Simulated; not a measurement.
# AlInGa5B3N10: geometry relaxation (part 1 of 2)

- system: AlInGa5B3N10 (20 atoms in the cell)
- method: DFT PBE, scalar-relativistic, plane waves, PAW, no spin polarisation

The structure was built on a prototype by a generator; it need not be a known phase. It belongs to a series of runs on one base structure; here: elements placed on the zinc blende lattice with like neighbours, relaxed further on a centred mesh. Figures and captions count atoms from 1; the log counts them from 0 in places.

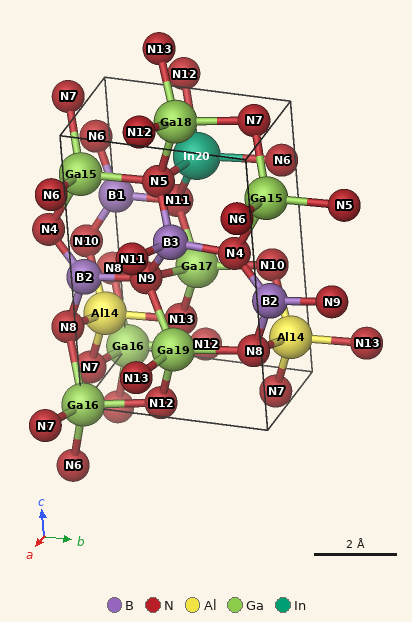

**Figure 1.** The starting structure (ball-and-stick view of the cell of the calculation, seen slightly off an axis; bonded neighbours outside the cell are drawn too; atoms are numbered from 1 in the order of the input). An atom can appear more than once, as a periodic image.

Results in brief:

| quantity | value |
| --- | --- |
| outcome | converged |
| space group (tolerance 0.01 Å) | P1 (1) |
| electrons treated | 140 |
| free energy | −29367.7062 eV |
| Fermi energy | 10.528 eV |
| gap on the k-point mesh | 1.54 eV |
| pressure | −0.04 GPa |
| final volume | 209.19 Å³ |
| largest force (length of the vector) at the end | 0.025 eV/Å |
| final cell | a = 5.570 Å, b = 5.146 Å, c = 8.078 Å, α = 84.12°, β = 70.31°, γ = 73.64° |
| hardware | 4 threads of Arm Neoverse V2, 24 GiB of memory available, shared host |
| wall time | 36 s (CPU time 2.4 min) |
| peak memory | 0.91 GiB |

The input:
```yaml
crystal:
  lattice:
    - [2.3848556395, 2.4164051331, 4.41625748]
    - [-2.1330114274, -2.1536193884, 4.1589425016]
    - [6.5377285403, -4.2022949723, 2.2012902822]
  atoms:
    - { symbol: B, position: [0.0973856531, 0.0377488564, 0.589871961] }
    - { symbol: B, position: [0.7187307557, 0.9942833147, 0.417138327] }
    - { symbol: B, position: [0.715546185, 0.4785033561, 0.5870533382] }
    - { symbol: "N", position: [0.6663213166, 0.807094025, 0.5644303264] }
    - { symbol: "N", position: [0.5288636984, 0.3887499342, 0.7641144306] }
    - { symbol: "N", position: [0.9935182631, 0.92459897, 0.7738721298] }
    - { symbol: "N", position: [0.3819014331, 0.895470275, 0.002096306] }
    - { symbol: "N", position: [0.7606293651, 0.8943766296, 0.2331506888] }
    - { symbol: "N", position: [0.6712853018, 0.3174322842, 0.4320605301] }
    - { symbol: "N", position: [0.2107524811, 0.8854111154, 0.4306681488] }
    - { symbol: "N", position: [0.0232446643, 0.3444697727, 0.5802332717] }
    - { symbol: "N", position: [0.8607672772, 0.3946625593, 0.0185367619] }
    - { symbol: "N", position: [0.2742868787, 0.3820341784, 0.1988538047] }
    - { symbol: Al, position: [0.4014971293, 0.0067627285, 0.2151539875] }
    - { symbol: Ga, position: [0.6184666517, 0.9927571313, 0.7749754057] }
    - { symbol: Ga, position: [0.0055443429, 0.0102368161, 0.0084971321] }
    - { symbol: Ga, position: [0.2980971059, 0.5005434349, 0.4099819486] }
    - { symbol: Ga, position: [0.5127394255, 0.503749053, 0.991416276] }
    - { symbol: Ga, position: [0.8927061903, 0.4940687773, 0.2305332004] }
    - { symbol: In, position: [0.1223530664, 0.4993339021, 0.7798565257] }
  symmetry: { detect: false }
basis:
  ecutwfc: 420
kpoints:
  mp_grid: { grid: [4, 4, 3] }
hamiltonian:
  xc: pbe
scf:
  occupations: { method: gaussian, width: 0.1 }
  lower_state_search: "off"
output:
  forces: true
  stress: true
  eigenvalues: true
relax:
  adjacent_minimum: "off"
  f_tol: 0.04
  max_steps: 25
  cell: { stress_tol: 0.3 }
```

Launch command:
```bash
dft run input.yaml --threads 4 --pin off --max-ram 9216MiB --backend cpu --events-out ev --progress --plain --runs-dir out
```

Log:
```
Engine: dft, aarch64-unknown-linux-gnu
Pseudopotentials: kind: paw
Pseudopotential: B, paw, valence charge 3, recommended cutoff 420 eV (normal), B.paw
Pseudopotential: N, paw, valence charge 5, recommended cutoff 420 eV (normal), N.paw
Pseudopotential: Al, paw, valence charge 3, recommended cutoff 420 eV (normal), Al.paw
Pseudopotential: Ga, paw, valence charge 13, recommended cutoff 420 eV (normal), Ga.paw
Pseudopotential: In, paw, valence charge 13, recommended cutoff 420 eV (normal), In.paw
Functional definition: PBE
  parameter kappa = 0.804
  parameter beta = 0.06672455060314922
  exchange = pbe_x(kappa = kappa, mu = beta*pi^2/3)
  correlation = pbe_c(beta = beta)
Crystal: 20 atoms, lattice volume = 209.188 Å³
Basis set: ecut = 420 eV, 4103 PW (Γ), exchange–correlation on 80×72×108 points (8 copies of the dense FFT grid, shifted against one another)
Bands: 90, of which v1, the nominal top of the filled ones, is band 70 counted from 1 (69 counted from 0)
Symmetry: 1 space group operations
k-points: 26 of 48 (time reversal used)
Non-local potential: B, projectors of the file, l = 0: 2, l = 1: 2, l = 2: 1
Non-local potential: N, projectors of the file, l = 0: 2, l = 1: 2, l = 2: 1
Non-local potential: Al, projectors of the file, l = 0: 2, l = 1: 2, l = 2: 1
Non-local potential: Ga, projectors of the file, l = 0: 2, l = 1: 2, l = 2: 3, l = 3: 1
Non-local potential: In, projectors of the file, l = 0: 2, l = 1: 2, l = 2: 2, l = 3: 2
PAW form: soft (Blöchl's): semilocal exchange-correlation on the pseudo side does not see the compensation charge
PAW one-centre angular grid: B, 110 points (default); XC on 64 Gauss nodes
PAW one-centre angular grid: N, 110 points (default); XC on 64 Gauss nodes
PAW one-centre angular grid: Al, 110 points (default); XC on 64 Gauss nodes
PAW one-centre angular grid: Ga, 590 points (default); XC on 64 Gauss nodes
PAW one-centre angular grid: In, 590 points (default); XC on 64 Gauss nodes
Initial density: superposition of atomic densities (neutral atoms: chi_scale 0, normalization atom), corrected by the library's trained network
Initial wavefunctions: pseudopotential atomic-orbital guess
Functional: x = pbe(κ = 0.804, μ = 0.2195149727645171), c = pbe(β = 0.06672455060314922)
SCF iter   1: F=—  HF=-29367.708049 eV  |F-HF|=—  |Δ(HF+E_count)|=         —  Δρ=3.30e-3  dr2=2.49e-2  ethr=1.77e-3  ⟨swp⟩=6.1  Hψ=9110  notcnv=0  defer=65
preconditioner: auto → Resta (q_TF=auto, 2.552 Å⁻¹)  ε∞=4.7  [insulator: Δε(μ)=1.602 eV  Ē_g=15.882 eV  σ=0.100 eV  W_gap=1.00  n_scr=66 (ndim 8)  ℏωp=30.4 eV  f_vac=0.000  D(μ)=0.00/eV (n_scr^D=0)  ε∞_Penn≈4.7]
SCF iter   2: F=—  HF=-29367.706721 eV  |F-HF|=—  |Δ(HF+E_count)|=   1.33e-3  Δρ=1.70e-3  dr2=7.43e-3  ethr=1.78e-5  ⟨swp⟩=2.1  Hψ=3766  notcnv=0  defer=91
SCF iter   3: F=—  HF=-29367.706214 eV  |F-HF|=—  |Δ(HF+E_count)|=   5.07e-4  Δρ=2.99e-4  dr2=2.93e-4  ethr=5.31e-6  ⟨swp⟩=2.0  Hψ=2728  notcnv=0  defer=91
SCF iter   4: F=—  HF=-29367.706171 eV  |F-HF|=—  |Δ(HF+E_count)|=   4.25e-5  Δρ=1.67e-4  dr2=5.44e-5  ethr=2.09e-7  ⟨swp⟩=2.0  Hψ=3756  notcnv=0  defer=91
SCF iter   5: F=—  HF=-29367.706228 eV  |F-HF|=—  |Δ(HF+E_count)|=   5.69e-5  Δρ=5.94e-5  dr2=7.02e-6  ethr=3.88e-8  ⟨swp⟩=2.0  Hψ=3764  notcnv=0  defer=91
SCF iter   6: F=—  HF=-29367.706229 eV  |F-HF|=—  |Δ(HF+E_count)|=   7.90e-7  Δρ=1.54e-5  dr2=4.53e-7  ethr=5.01e-9  ⟨swp⟩=2.0  Hψ=3585  notcnv=0  defer=91
SCF iter   7: F=-29367.706229 eV  HF=-29367.706229 eV  |F-HF|=1.38e-10  |Δ(HF+E_count)|=   2.62e-7  Δρ=4.38e-6  dr2=2.94e-8  ethr=7.14e-11  ⟨swp⟩=11.6  Hψ=11202  notcnv=0
SCF 1 converged in 7 iterations: F = -29367.706229 eV  dr2 = 2.94e-8
  greatest PAW one-centre occupation: 0.995 electrons in one spin orbital (limit 2), on the Ga atom at site 16 (counted from 0), in its partial waves of l = 2
relax step   1: F+E_penalty+E_count = -29367.70622922 eV  Δ(F+E_penalty+E_count) = +0.000e0 eV  max|allowed force component| = 2.264e-2 eV/Å  Δτ_max = 0.0000 Å  P = -0.039 GPa  Ω = 209.188 Å³  (7 SCF iters, dr2 threshold 1.00e-7 eV, accepted)
Initial density: handed on by an earlier stage of this run
Initial wavefunctions: pseudopotential atomic-orbital guess (no wavefunctions were taken with the density)
iter 1 solved again at ethr=9.86e-8 eV; its pass at ethr=3.10e-3 eV (dr2=1.38e-4 eV) is discarded
SCF iter   1: F=—  HF=-29367.706141 eV  |F-HF|=—  |Δ(HF+E_count)|=         —  Δρ=5.41e-6  dr2=4.01e-8  ethr=9.86e-8  ⟨swp⟩=3.5  Hψ=15813  notcnv=0
eigensolver tolerance schedule: the retry pair's looser diagonalisation over-reported the residual by 3442.67 of it (diagonalisation noise at 0.12 of the residual, at the tolerance the schedule requests for it); recorded, not acted on — ethr = c·dr2/N_el stays at c = 1.0e-1
preconditioner: auto → Resta (q_TF=auto, 2.552 Å⁻¹)  ε∞=4.7  [insulator: Δε(μ)=1.542 eV  Ē_g=15.883 eV  σ=0.100 eV  W_gap=1.00  n_scr=66 (ndim 8)  ℏωp=30.4 eV  f_vac=0.000  D(μ)=0.00/eV (n_scr^D=0)  ε∞_Penn≈4.7]
SCF iter   2: F=—  HF=-29367.706229 eV  |F-HF|=—  |Δ(HF+E_count)|=   8.84e-5  Δρ=2.75e-6  dr2=1.36e-8  ethr=2.86e-11  ⟨swp⟩=3.0  Hψ=4985  notcnv=0
iter 3 did not close the SCF: its close was put off for the readings that it lacked (scf_convergence_deferred on its scf_iter line)
SCF iter   3: F=-29367.706229 eV  HF=-29367.706229 eV  |F-HF|=3.43e-9  |Δ(HF+E_count)|=   4.93e-9  Δρ=1.71e-6  dr2=5.83e-9  ethr=9.73e-12  ⟨swp⟩=2.0  Hψ=4023  notcnv=0
iter 4 did not close the SCF: its close was put off for the readings that it lacked (scf_convergence_deferred on its scf_iter line)
SCF iter   4: F=-29367.706229 eV  HF=-29367.706229 eV  |F-HF|=1.93e-10  |Δ(HF+E_count)|=   4.25e-9  Δρ=6.21e-7  dr2=7.83e-10  ethr=4.16e-12  ⟨swp⟩=2.4  Hψ=4026  notcnv=0
iter 5 did not close the SCF: its close was put off for the readings that it lacked (scf_convergence_deferred on its scf_iter line)
SCF iter   5: F=-29367.706229 eV  HF=-29367.706229 eV  |F-HF|=1.46e-11  |Δ(HF+E_count)|=  2.15e-10  Δρ=3.37e-7  dr2=1.60e-10  ethr=1.00e-12  ⟨swp⟩=2.2  Hψ=3967  notcnv=0
SCF iter   6: F=-29367.706229 eV  HF=-29367.706229 eV  |F-HF|=2.55e-11  |Δ(HF+E_count)|=  4.37e-11  Δρ=1.64e-7  dr2=3.37e-11  ethr=1.00e-12  ⟨swp⟩=3.5  Hψ=6400  notcnv=0
SCF 2 converged in 6 iterations: F = -29367.706229 eV  dr2 = 3.37e-11
relax step   2: F+E_penalty+E_count = -29367.70622923 eV  Δ(F+E_penalty+E_count) = -1.418e-8 eV  max|allowed force component| = 2.262e-2 eV/Å  Δτ_max = 0.0000 Å  P = -0.039 GPa  Ω = 209.188 Å³  stress off target by 1.02e-1 GPa  SCF on the basis re-selected at this cell (its energy is not comparable with the rows above)  (6 SCF iters)
```

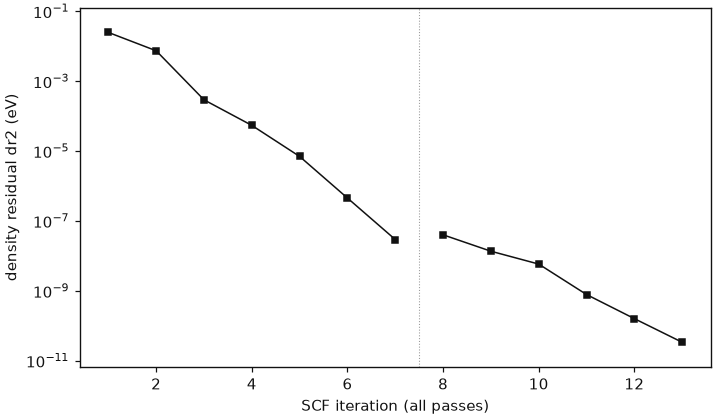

**Figure 2.** Convergence of the self-consistent field: density residual dr2 against the SCF iteration. The dotted lines part the SCF passes of the relaxation: geometry steps, rejected trials and re-solves on a re-selected basis. The passes take 7 and 6 iterations.

```
basis re-selected at this cell: Δ(F+E_penalty+E_count) = -1.418e-8 eV, ΔP = +0.000 GPa vs the last step (what re-selecting the basis moved, of the pressure what is left beyond the Pulay correction that the steps carried, after the strain that the cell walked since its last selection, with what the two solves' SCF thresholds leave and, on support functions, any second-order correction that the steps lacked; it is no measure of the basis error at this ecutwfc). This SCF's stress stands 1.02e-1 GPa from its target on what of the cell is left free (relax.cell.stress_tol is 3.00e-1 GPa) and its largest allowed force component is 2.26e-2 eV/Å (relax.f_tol is 4.00e-2 eV/Å): within both
SCF converged after 6 iterations
Free energy (F): -29367.706229 eV
Harris-Foulkes:  -29367.706229 eV  (|F-HF|=2.55e-11)
Internal energy: -29367.706229 eV  (E = F + TS)
E sigma→0 (E₀):  -29367.706229 eV
Fermi energy:    10.527580 eV
--- Per-component energies (eV) ---
  E_band       = -18.107894
  E_kinetic    = 2305.294879
  E_local      = -12750.583833  (includes V_loc(G=0)·N_el)
  E_nonlocal   = 3011.307799
  E_hartree    = 5655.495975
  E_xc         = -1294.417942
  E_vxc        = -1293.653699  (∫ρ·V_xc dr)
  E_paw        = -16099.093932  (= ΣΔE_a)
  E_vpaw       = -2601.465465  (= ΣTr[D̂ρ^β])
  E_aug_tail   = 0.000596  (compensation charges beyond the density's cutoff)
  E_ewald      = -10195.709772
  E_smearing   = -0.000000  (= −TS)
  E_closure    = 0.000000  (closes the sum)
  Σ components = -29367.706229   (vs F -29367.706229, Δ=0.00e0)
--- Forces (eV/Å), atoms counted from 1 ---
  atom   1  B      0.01426147    -0.00375838     0.00567315
  atom   2  B     -0.00464499     0.01058899    -0.00151236
  atom   3  B      0.00524150     0.00384544    -0.01231265
  atom   4  N     -0.00147756    -0.00859949     0.00333407
  atom   5  N      0.00115758     0.00505789     0.01033862
  atom   6  N      0.00012682     0.00097025    -0.00765368
  atom   7  N      0.00096042     0.00047548     0.00002421
  atom   8  N      0.00205130    -0.00588853    -0.00738342
  atom   9  N      0.00058271    -0.00242742     0.01227020
  atom  10  N     -0.00671483     0.00380929     0.00300568
  atom  11  N     -0.00935768    -0.00309530     0.00619157
  atom  12  N     -0.00934712     0.00788519     0.00609215
  atom  13  N      0.00339233    -0.00415208     0.00386493
  atom  14  Al    -0.00036626     0.00074231    -0.00221583
  atom  15  Ga     0.00549931     0.00094676    -0.00130412
  atom  16  Ga    -0.00987987     0.00762603    -0.00553151
  atom  17  Ga     0.00505212     0.00718807     0.00364055
  atom  18  Ga    -0.00246512     0.00258989    -0.00362686
  atom  19  Ga    -0.00214045    -0.00119538    -0.00572488
  atom  20  In     0.00806302    -0.02261712    -0.00716105
  max |Σ_I F_I| component: 8.79e-6 eV/Å
--- Stress (GPa, compression-positive) ---
        0.013787       0.035928       0.006618
        0.035911      -0.064676       0.032442
        0.006644       0.032439      -0.066899
  P = ⅓ Tr σ = -0.0393 GPa (-0.393 kbar)
--- Band table (eV; the first three rows and the last of 26) ---
```
